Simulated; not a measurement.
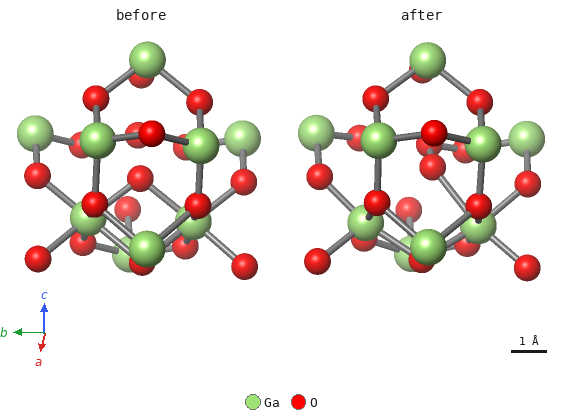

The structure of a defect cell of composition Ga47O73 (cell charge +2) before (left) and after (right) a relaxation, at one scale.

A ball-and-stick model of the atoms within 4.2 Å of the atom that moves most (axes of the cell of the calculation (origin shifted)), seen from a free direction.

Computed with an electronic-structure code, DFT, PBEsol, PAW, plane waves. Set-up: plane-wave cutoff 420 eV; k-point mesh 1 × 1 × 1; mesh shifted by (0.25, 0.25, 0.25); collinear spin; atoms relaxed in a fixed cell; force threshold 0.03 eV/Å; at most 80 steps.

Q: Summarise the run.

A: An O atom moves most: 0.52 Å roughly along [0 −1 1]. By element the largest moves are O 0.52 Å, Ga 0.19 Å. The cell stays as it was. Near-neighbour distances that change, for instance: Ga–O 1.949 → 2.635 Å, O–O 1.865 → 1.295 Å, O–O 1.835 → 1.384 Å, O–O 1.826 → 2.218 Å. New bonds form, among them: O–O (1.83 → 1.38 Å), O–O (1.87 → 1.29 Å). Bonds break, among them: Ga–O (1.95 → 2.64 Å). Bond angles that change, for instance: O–Ga–O 101.5° → 85.7°, O–Ga–O 94.0° → 102.4°, O–Ga–O 93.4° → 101.4°. The energy falls by 3.294 eV per cell of the calculation in 11 geometry steps. Largest force component: 1.8 eV/Å at the start, 0.022 eV/Å at the end. The program noted that the starting moments weren't kept. The run may lie on a higher electronic state than the lowest, so the end point isn't shown to be the ground-state structure. Cost: 44 s on 1 × NVIDIA GB200 with 8 threads of Arm Neoverse-V2, peak memory 3.3 GiB.

Limits of the set-up: the cell is charged, on a uniform background, and energies carry no finite-size correction.
